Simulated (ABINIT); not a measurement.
**Sn2TeSe (P4mm): Raman and infrared activity**

Wanted: vibrational spectra of Sn2TeSe (P4mm) from linear and non-linear response.

Program: ABINIT 10.8.3. Level of theory: DFT LDA, scalar-relativistic, plane waves, HGH norm-conserving pseudopotentials. Results are calculated unless marked as measured.

The structure was built from a prototype and need not be the compound's stable phase.

## 1. Starting point

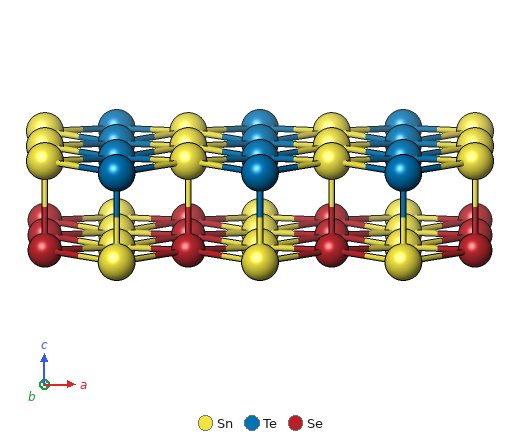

Start, viewed nearly edge on; tin yellow, tellurium blue, selenium red. 3×3×1 cells are drawn. Some periodic images of atoms are drawn too.

## 2. A probe with smearing

A first run with smearing and empty bands tells whether the crystal has a gap, which decides between fixed occupations and smearing later on.

File probe.abi:

```
# ground state
tolvrs 1.0d-08
prtden 1
prtwf 1

# basis, mesh and filling
ecut 20.0
ixc 7
ngkpt 4 4 2
nshiftk 1
shiftk 0.0 0.0 0.0
istwfk *1
occopt 7
tsmear 0.005
nband 17
nstep 100
diemac 9.0
prtebands 0
prtgsr 0

# cell and atoms
acell 8.31050527 8.31050527 21.31418317
rprim 
    1.0 0.0 0.0
    0.0 1.0 0.0
    0.0 0.0 1.0
ntypat 3
znucl 50 52 34
natom 4
typat 1 1 2 3
xred 
    0.5 0.0 0.3722291100
    0.0 0.5 0.6277708900
    0.5 0.0 0.6160394900
    0.0 0.5 0.3839605100
pp_dirpath "./pseudo"
pseudos "Sn.hgh, Te.hgh, Se.hgh"
```

Run with:

```sh
$ OMP_NUM_THREADS=1 mpirun -n 4 abinit probe.abi > probe.log
```

Numbers of over 12 decimals in the logs are rounded to 6 here.

probe.abo, the main output file:

```text
[banners, grids, parts of the stress and lines that vanish by symmetry left out]
- input  file    -> probe.abi
- output file    -> probe.abo
- root for input  files -> probei
[...]
Symmetries : space group P4 m m (# 99); Bravais tP (primitive tetrag.)
[...]
mpw =        6322          nfft =      116640          nkpt =          12
[...]
== DATASET  1 ==================================================================
[...]
cutoff_energies: {ecut:  20.0, pawecutdg:  -1.0, }
[...]
Exchange-correlation functional for the present dataset will be:
  LDA: Perdew-Wang 92 LSD fit to Ceperley-Alder data - ixc=7
[...]
ETOT  1  -24.852029322288    -2.485E+01 1.690E-02 3.475E+02
 ETOT  2  -24.891048652837    -3.902E-02 5.848E-03 1.430E+02
 ETOT  3  -24.899001472300    -7.953E-03 5.720E-04 4.515E+01
 ETOT  4  -24.900194484487    -1.193E-03 7.434E-04 1.431E+01
 ETOT  5  -24.900358996486    -1.645E-04 4.701E-04 2.304E+00
[...]
ETOT 13  -24.900387917997    -6.164E-12 4.760E-05 1.405E-08
 ETOT 14  -24.900387917997    -3.944E-13 4.133E-05 6.123E-10
 At SCF step   14       vres2   =  6.12E-10 < tolvrs=  1.00E-08 =>converged.
[...]
sigma(1 1)=  4.72645901E-05  sigma(3 2)=  0.00000000E+00
  sigma(2 2)=  4.72645901E-05  sigma(3 1)=  0.00000000E+00
  sigma(3 3)=  1.18806278E-05  sigma(2 1)=  0.00000000E+00
[...]
convergence: {deltae: -3.944E-13, res2:  6.123E-10, residm:  4.133E-05, diffor: null, }
etotal    :  -2.49003879E+01
[...]
sigma(1 1)=  4.72645901E-05  sigma(3 2)=  0.00000000E+00
  sigma(2 2)=  4.72645901E-05  sigma(3 1)=  0.00000000E+00
  sigma(3 3)=  1.18806278E-05  sigma(2 1)=  0.00000000E+00
[...]
- sigma(1 1)=  1.39057225E+00  sigma(3 2)=  0.00000000E+00
- sigma(2 2)=  1.39057225E+00  sigma(3 1)=  0.00000000E+00
- sigma(3 3)=  3.49540136E-01  sigma(2 1)=  0.00000000E+00
[...]
fcart     -0.0000000000E+00 -0.0000000000E+00 -8.8236768673E-03
           strten      4.7264590050E-05  4.7264590050E-05  1.1880627755E-05
================================================================================

[key lines of the parts left out:]
pressure_GPa:  -1.0436E+00
```

Wall time 13 s (4 MPI ranks of Arm Neoverse V2, shared host).

Read from the output:

```
volume per atom   : 54.53 Å³
pressure          : -1.044 GPa
gap on the k-mesh : 1.416 eV
```

A gap of 1.4 eV opens on this mesh, so the crystal is taken as an insulator; the printed pressure holds the stress of the finite basis too.

## 3. Rough relaxation

The typed start is rough, so a first relaxation with smearing and loose thresholds takes it towards rest cheaply.

File prerelax.abi:

```
# relaxation
ionmov 2
optcell 2
dilatmx 1.15
chkdilatmx 0
ntime 40
tolmxf 3.0d-04
tolvrs 1.0d-10
prtwf 0
prtden 0
chksymtnons 0

# basis, mesh and filling
ecut 21.0
ecutsm 3.0
ixc 7
ngkpt 4 4 2
nshiftk 1
shiftk 0.0 0.0 0.0
istwfk *1
occopt 7
tsmear 0.005
nband 17
nstep 100
diemac 9.0
prtebands 0
prtgsr 0

# cell and atoms
acell 8.31050527 8.31050527 21.31418317
rprim 
    1.0 0.0 0.0
    0.0 1.0 0.0
    0.0 0.0 1.0
ntypat 3
znucl 50 52 34
natom 4
typat 1 1 2 3
xred 
    0.5 0.0 0.3722291100
    0.0 0.5 0.6277708900
    0.5 0.0 0.6160394900
    0.0 0.5 0.3839605100
pp_dirpath "./pseudo"
pseudos "Sn.hgh, Te.hgh, Se.hgh"
```

Run with:

```sh
$ OMP_NUM_THREADS=1 mpirun -n 4 abinit prerelax.abi > prerelax.log
```

prerelax.abo, the main output file:

```text
[banners, grids, parts of the stress and lines that vanish by symmetry left out]
- input  file    -> prerelax.abi
- output file    -> prerelax.abo
- root for input  files -> prerelaxi
[...]
Symmetries : space group P4 m m (# 99); Bravais tP (primitive tetrag.)
[...]
mpw =       10352          nfft =      172800          nkpt =          12
[...]
== DATASET  1 ==================================================================
[...]
cutoff_energies: {ecut:  21.0, pawecutdg:  -1.0, }
[...]
Exchange-correlation functional for the present dataset will be:
  LDA: Perdew-Wang 92 LSD fit to Ceperley-Alder data - ixc=7
[...]
ETOT  1  -24.850048811437    -2.485E+01 1.619E-02 5.493E+02
 ETOT  2  -24.888657839511    -3.861E-02 3.914E-03 2.455E+02
 ETOT  3  -24.898723792097    -1.007E-02 1.474E-03 6.544E+01
 ETOT  4  -24.899835653726    -1.112E-03 9.976E-04 2.195E+01
[...]
ETOT 13  -24.905520336134    -5.159E-12 2.304E-08 3.692E-11
 At SCF step   13       vres2   =  3.69E-11 < tolvrs=  1.00E-10 =>converged.
[...]
sigma(1 1)= -7.11160926E-07  sigma(3 2)=  0.00000000E+00
  sigma(2 2)= -7.11160926E-07  sigma(3 1)=  0.00000000E+00
  sigma(3 3)=  2.15074090E-07  sigma(2 1)=  0.00000000E+00
[...]
convergence: {deltae: -5.159E-12, res2:  3.692E-11, residm:  2.304E-08, diffor: null, }
etotal    :  -2.49055203E+01
[...]
At Broyd/MD step  11, gradients are converged :
[...]
sigma(1 1)= -7.11160926E-07  sigma(3 2)=  0.00000000E+00
  sigma(2 2)= -7.11160926E-07  sigma(3 1)=  0.00000000E+00
  sigma(3 3)=  2.15074090E-07  sigma(2 1)=  0.00000000E+00
[...]
- sigma(1 1)= -2.09230768E-02  sigma(3 2)=  0.00000000E+00
- sigma(2 2)= -2.09230768E-02  sigma(3 1)=  0.00000000E+00
- sigma(3 3)=  6.32769819E-03  sigma(2 1)=  0.00000000E+00
[...]
fcart     -0.0000000000E+00 -0.0000000000E+00  1.6302544293E-04
           strten     -7.1116092634E-07 -7.1116092634E-07  2.1507409013E-07
================================================================================

[key lines of the parts left out:]
pressure_GPa:   1.1839E-02
Total energy (etotal) [Ha]= -2.49055203361338E+01
```

It took 3.9 min on 4 MPI ranks; 15 min of CPU time.

The steps of the relaxation:

| step | energy less that of the first step (eV) | largest force (eV/Å) | volume (Å³) |
| --- | --- | --- | --- |
| 1 | 0.0000 | 0.7449 | 218.14 |
| 2 | -0.0182 | 0.6851 | 217.59 |
| 3 | -0.0921 | 0.2627 | 212.70 |
| 4 | -0.0939 | 0.2621 | 212.43 |
| 5 | -0.1161 | 0.1759 | 206.91 |
| 6 | -0.1178 | 0.1784 | 206.99 |
| 7 | -0.1412 | 0.2822 | 208.65 |
| 8 | -0.1456 | 0.1996 | 209.30 |
| 9 | -0.1482 | 0.0938 | 209.64 |
| 10 | -0.1485 | 0.0795 | 209.50 |
| 11 | -0.1492 | 0.0084 | 209.23 |

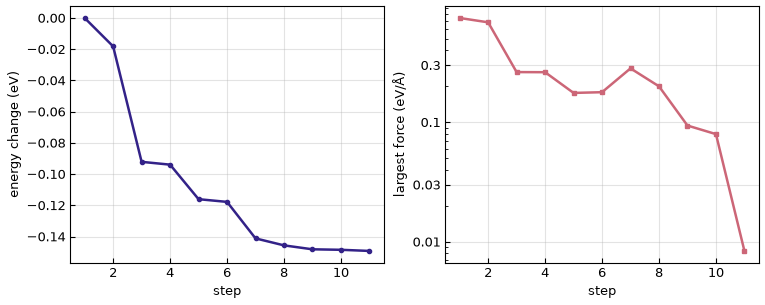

Energy and largest force along the relaxation.

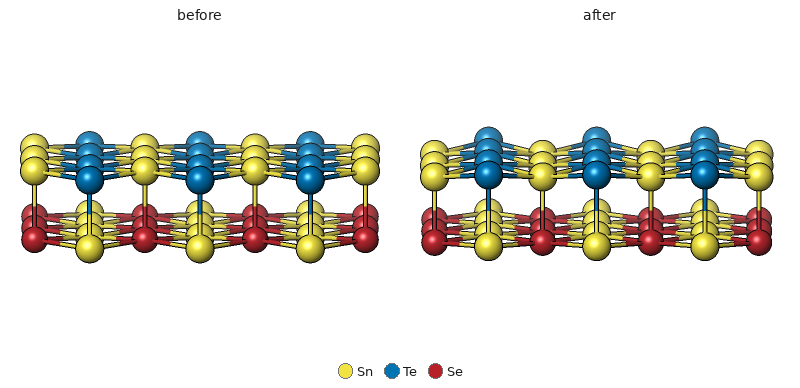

The structure before and after the relaxation, drawn at the same scale.

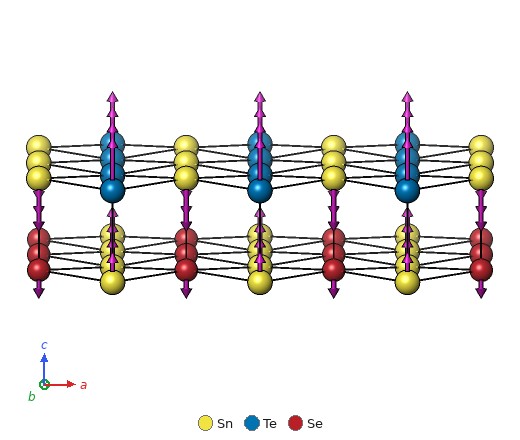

Displacements in the relaxation, exaggerated, measured against the changing cell; the longest in the cell stands for 0.22 Å. 3×3×1 cells are drawn. Some periodic images of atoms are drawn too.

| conventional cell, symmetrised | before | after | change |
| --- | --- | --- | --- |
| a (Å) | 4.398 | 4.311 | -2.0 % |
| b (Å) | 4.398 | 4.311 | -2.0 % |

The atoms that moved most (Å, along periodic axes as changes of fractional coordinates times the final cell, across vacuum about the mean position):

| atom | dx | dy | dz | length |
| --- | --- | --- | --- | --- |
| Sn2 | 0.000 | 0.000 | -0.219 | 0.219 |
| Te3 | 0.000 | 0.000 | 0.217 | 0.217 |
| Sn1 | 0.000 | 0.000 | 0.099 | 0.099 |
| Se4 | 0.000 | 0.000 | -0.097 | 0.097 |

Numbers from this step:

```yaml
volume_per_atom: 52.31 Å³
pressure: 0.01184 GPa
gap_on_the_k_mesh: 1.297 eV
```

The volume changes by -4.1 % in this run and stands -4.1 % from the first cell.

## 4. Relaxation

The harmonic expansion needs vanishing forces, and a free crystal bears no stress, so cell and atoms are brought to rest. Stress is more sensitive to the basis than forces are: the last 3 Ha under the cutoff are smoothed with ecutsm, and the cutoff is raised above that of the later runs.

File relax.abi:

```
# relaxation
ionmov 2
optcell 2
dilatmx 1.08
ntime 40
tolmxf 1.0d-05
tolvrs 1.0d-14
prtwf 0
prtden 0
chksymtnons 0

# basis, mesh and filling
ecut 26.0
ecutsm 3.0
ixc 7
ngkpt 6 6 2
nshiftk 1
shiftk 0.0 0.0 0.0
istwfk *1
occopt 1
nband 10
nstep 100
diemac 9.0
prtebands 0
prtgsr 0

# cell and atoms
acell 8.146729611 8.146729611 21.27377974
rprim 
    1.0 0.0 0.0
    0.0 1.0 0.0
    0.0 0.0 1.0
ntypat 3
znucl 50 52 34
natom 4
typat 1 1 2 3
xred 
    0.5 0.0 0.3807731485
    0.0 0.5 0.6085493551
    0.5 0.0 0.6355692001
    0.0 0.5 0.3751082962
pp_dirpath "./pseudo"
pseudos "Sn.hgh, Te.hgh, Se.hgh"
```

Run with:

```sh
$ OMP_NUM_THREADS=1 mpirun -n 4 abinit relax.abi > relax.log
```

relax.abo, the main output file:

```text
[banners, grids, parts of the stress and lines that vanish by symmetry left out]
- input  file    -> relax.abi
- output file    -> relax.abo
- root for input  files -> relaxi
[...]
Symmetries : space group P4 m m (# 99); Bravais tP (primitive tetrag.)
[...]
mpw =       11312          nfft =      218700          nkpt =          20
[...]
== DATASET  1 ==================================================================
[...]
cutoff_energies: {ecut:  26.0, pawecutdg:  -1.0, }
[...]
Exchange-correlation functional for the present dataset will be:
  LDA: Perdew-Wang 92 LSD fit to Ceperley-Alder data - ixc=7
[...]
ETOT  1  -24.827918132741    -2.483E+01 2.922E-02 4.160E+02
 ETOT  2  -24.899000192782    -7.108E-02 1.027E-02 2.469E+02
 ETOT  3  -24.905185329358    -6.185E-03 8.345E-04 6.823E+01
 ETOT  4  -24.905907211912    -7.219E-04 8.765E-05 2.780E+01
 ETOT  5  -24.906088747256    -1.815E-04 8.515E-06 5.484E+00
[...]
At SCF step   19       vres2   =  5.43E-15 < tolvrs=  1.00E-14 =>converged.
[...]
sigma(1 1)= -5.14545000E-06  sigma(3 2)=  0.00000000E+00
  sigma(2 2)= -5.14545000E-06  sigma(3 1)=  0.00000000E+00
  sigma(3 3)= -1.24316858E-05  sigma(2 1)=  0.00000000E+00
[...]
convergence: {deltae:  1.986E-12, res2:  5.428E-15, residm:  2.911E-17, diffor: null, }
etotal    :  -2.49061414E+01
[...]
ETOT  1  -24.906127717108    -2.491E+01 4.414E-08 1.682E+00
[...]
At SCF step   16       vres2   =  3.40E-15 < tolvrs=  1.00E-14 =>converged.
[...]
sigma(1 1)= -4.48636714E-06  sigma(3 2)=  0.00000000E+00
  sigma(2 2)= -4.48636714E-06  sigma(3 1)=  0.00000000E+00
  sigma(3 3)= -1.02567113E-05  sigma(2 1)=  0.00000000E+00
[...]
convergence: {deltae:  3.979E-13, res2:  3.401E-15, residm:  1.048E-19, diffor: null, }
etotal    :  -2.49061637E+01
[...]
ETOT  1  -24.905299099899    -2.491E+01 1.040E-06 4.303E+01
[...]
At SCF step   18       vres2   =  5.16E-15 < tolvrs=  1.00E-14 =>converged.
[...]
sigma(1 1)= -1.15257591E-06  sigma(3 2)=  0.00000000E+00
  sigma(2 2)= -1.15257591E-06  sigma(3 1)=  0.00000000E+00
  sigma(3 3)=  1.33973977E-07  sigma(2 1)=  0.00000000E+00
[...]
convergence: {deltae: -1.261E-12, res2:  5.164E-15, residm:  4.426E-20, diffor: null, }
etotal    :  -2.49062151E+01
[...]
ETOT  1  -24.906213319885    -2.491E+01 2.142E-09 9.968E-02
[...]
At SCF step   17       vres2   =  4.36E-16 < tolvrs=  1.00E-14 =>converged.
[...]
sigma(1 1)= -9.65341080E-07  sigma(3 2)=  0.00000000E+00
  sigma(2 2)= -9.65341080E-07  sigma(3 1)=  0.00000000E+00
  sigma(3 3)=  4.59344646E-07  sigma(2 1)=  0.00000000E+00
[...]
convergence: {deltae:  5.400E-13, res2:  4.360E-16, residm:  1.920E-20, diffor: null, }
etotal    :  -2.49062153E+01
[...]
ETOT  1  -24.906211502995    -2.491E+01 4.280E-09 2.172E-01
[...]
sigma(1 1)= -6.53660610E-07  sigma(3 2)=  0.00000000E+00
  sigma(2 2)= -6.53660610E-07  sigma(3 1)=  0.00000000E+00
[...]
convergence: {deltae:  3.627E-12, res2:  1.505E-15, residm:  3.148E-21, diffor: null, }
etotal    :  -2.49062156E+01
[...]
ETOT  1  -24.906208155899    -2.491E+01 2.003E-09 4.352E-01
[...]
convergence: {deltae: -2.036E-12, res2:  2.708E-15, residm:  7.683E-20, diffor: null, }
etotal    :  -2.49062160E+01
[...]
ETOT  1  -24.906213275557    -2.491E+01 3.442E-09 1.779E-01
[...]
convergence: {deltae:  1.741E-13, res2:  1.553E-15, residm:  8.503E-20, diffor: null, }
etotal    :  -2.49062163E+01
[...]
ETOT  1  -24.906216311480    -2.491E+01 1.971E-08 2.852E-03
[...]
convergence: {deltae: -1.965E-12, res2:  1.294E-15, residm:  8.328E-20, diffor: null, }
etotal    :  -2.49062164E+01
[...]
ETOT  1  -24.906216131775    -2.491E+01 4.869E-03 1.480E-02
[...]
convergence: {deltae: -3.862E-12, res2:  6.701E-15, residm:  3.479E-18, diffor: null, }
etotal    :  -2.49062165E+01
[...]
ETOT  1  -24.906215887369    -2.491E+01 7.132E-06 2.828E-02
[...]
convergence: {deltae:  1.162E-12, res2:  3.274E-15, residm:  1.659E-19, diffor: null, }
etotal    :  -2.49062165E+01
[...]
ETOT  1  -24.906214772484    -2.491E+01 4.851E-03 8.025E-02
[...]
convergence: {deltae: -6.395E-13, res2:  6.836E-16, residm:  2.352E-21, diffor: null, }
etotal    :  -2.49062166E+01
[...]
ETOT  1  -24.906214359132    -2.491E+01 5.522E-09 9.668E-02
[...]
convergence: {deltae:  3.737E-12, res2:  9.710E-15, residm:  3.708E-20, diffor: null, }
etotal    :  -2.49062167E+01
[...]
ETOT  1  -24.906216265866    -2.491E+01 2.617E-09 1.748E-02
[...]
convergence: {deltae:  7.176E-13, res2:  7.345E-15, residm:  1.997E-19, diffor: null, }
etotal    :  -2.49062168E+01
[...]
ETOT  1  -24.906216737157    -2.491E+01 1.054E-09 5.599E-03
[...]
convergence: {deltae:  3.450E-12, res2:  6.075E-15, residm:  2.308E-19, diffor: null, }
etotal    :  -2.49062168E+01
[...]
ETOT  1  -24.906216752409    -2.491E+01 1.247E-09 3.771E-03
[...]
At SCF step   13       vres2   =  5.67E-15 < tolvrs=  1.00E-14 =>converged.
[...]
sigma(2 2)=  1.37485745E-08  sigma(3 1)=  0.00000000E+00
  sigma(3 3)=  6.07904784E-08  sigma(2 1)=  0.00000000E+00
[...]
convergence: {deltae: -1.602E-12, res2:  5.669E-15, residm:  1.416E-19, diffor: null, }
etotal    :  -2.49062168E+01
[...]
ETOT  1  -24.906216830150    -2.491E+01 5.707E-11 2.207E-04
[...]
ETOT 11  -24.906216835769     4.626E-12 1.109E-18 1.927E-13
 ETOT 12  -24.906216835770    -1.450E-12 7.475E-20 8.402E-15
 At SCF step   12       vres2   =  8.40E-15 < tolvrs=  1.00E-14 =>converged.
[...]
sigma(1 1)=  1.85162095E-08  sigma(3 2)=  0.00000000E+00
  sigma(2 2)=  1.85162095E-08  sigma(3 1)=  0.00000000E+00
  sigma(3 3)=  6.59937177E-08  sigma(2 1)=  0.00000000E+00
[...]
convergence: {deltae: -1.450E-12, res2:  8.402E-15, residm:  7.475E-20, diffor: null, }
etotal    :  -2.49062168E+01
[...]
At Broyd/MD step  16, gradients are converged :
[...]
sigma(1 1)=  1.85162095E-08  sigma(3 2)=  0.00000000E+00
  sigma(2 2)=  1.85162095E-08  sigma(3 1)=  0.00000000E+00
  sigma(3 3)=  6.59937177E-08  sigma(2 1)=  0.00000000E+00
[...]
- sigma(1 1)=  5.44765691E-04  sigma(3 2)=  0.00000000E+00
- sigma(2 2)=  5.44765691E-04  sigma(3 1)=  0.00000000E+00
- sigma(3 3)=  1.94160221E-03  sigma(2 1)=  0.00000000E+00
[...]
fcart     -0.0000000000E+00 -0.0000000000E+00  4.5452858365E-06
           strten      1.8516209484E-08  1.8516209484E-08  6.5993717669E-08
================================================================================

[key lines of the parts left out:]
pressure_GPa:  -1.0104E-03
Total energy (etotal) [Ha]= -2.49062168357701E+01
```

The job ended after 6.8 min (4 MPI ranks; 27 min of CPU time).

The steps of the relaxation:

| step | energy less that of the first step (eV) | largest force (eV/Å) | volume (Å³) |
| --- | --- | --- | --- |
| 1 | 0.0000 | 0.1401 | 209.23 |
| 2 | -0.0006 | 0.1169 | 209.37 |
| 3 | -0.0020 | 0.0068 | 210.09 |
| 4 | -0.0020 | 0.0078 | 210.13 |
| 5 | -0.0020 | 0.0081 | 210.18 |
| 6 | -0.0020 | 0.0097 | 210.26 |
| 7 | -0.0020 | 0.0075 | 210.31 |
| 8 | -0.0020 | 0.0040 | 210.32 |
| 9 | -0.0020 | 0.0045 | 210.31 |
| 10 | -0.0020 | 0.0050 | 210.29 |
| 11 | -0.0020 | 0.0060 | 210.27 |
| 12 | -0.0020 | 0.0055 | 210.25 |
| 13 | -0.0021 | 0.0031 | 210.25 |
| 14 | -0.0021 | 0.0013 | 210.26 |
| 15 | -0.0021 | 0.0005 | 210.27 |
| 16 | -0.0021 | 0.0003 | 210.27 |

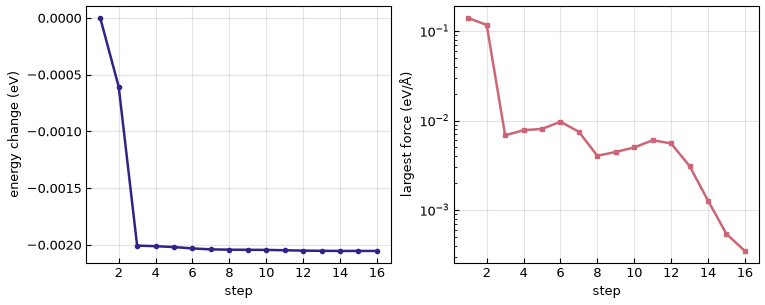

Energy and largest force along the relaxation.

| conventional cell, symmetrised | before | after | change |
| --- | --- | --- | --- |
| a (Å) | 4.311 | 4.318 | +0.2 % |
| b (Å) | 4.311 | 4.318 | +0.2 % |

The atoms that moved most (Å, along periodic axes as changes of fractional coordinates times the final cell, across vacuum about the mean position):

| atom | dx | dy | dz | length |
| --- | --- | --- | --- | --- |
| Sn2 | 0.000 | 0.000 | 0.014 | 0.014 |
| Se4 | 0.000 | 0.000 | -0.009 | 0.009 |
| Sn1 | 0.000 | 0.000 | -0.008 | 0.008 |

The relaxed structure:

```cif
data_structure
_symmetry_space_group_name_H-M 'P 1'
_symmetry_Int_Tables_number 1
_cell_length_a 4.3176
_cell_length_b 4.3176
_cell_length_c 11.2796
_cell_angle_alpha 90.000
_cell_angle_beta 90.000
_cell_angle_gamma 90.000
_cell_volume 210.27
loop_
_atom_site_label
_atom_site_type_symbol
_atom_site_fract_x
_atom_site_fract_y
_atom_site_fract_z
_atom_site_occupancy
Sn1 Sn 0.50000 0.00000 0.38033 1
Sn2 Sn 0.00000 0.50000 0.60958 1
Te3 Te 0.50000 0.00000 0.63552 1
Se4 Se 0.00000 0.50000 0.37458 1
```

Numbers from this step:

| Quantity | Value |
| --- | --- |
| volume per atom | 52.57 Å³ |
| pressure | -0.001010 GPa |

The volume changes by +0.5 % in this run and stands -3.6 % from the first cell.

(Continued in part 2 of 3.)

[Host names and launcher messages were left out of these logs when they were recorded.]

[Logs are printed without paths, hosts, clocks, repeated set-up lines and the standing remarks that a program may print on its own settings, such as how far it seeks lower states.]

[Hosts, paths, dates, database ids (printed as entryN), source tags and the programs' standing remarks are cut or masked in the printed files.]
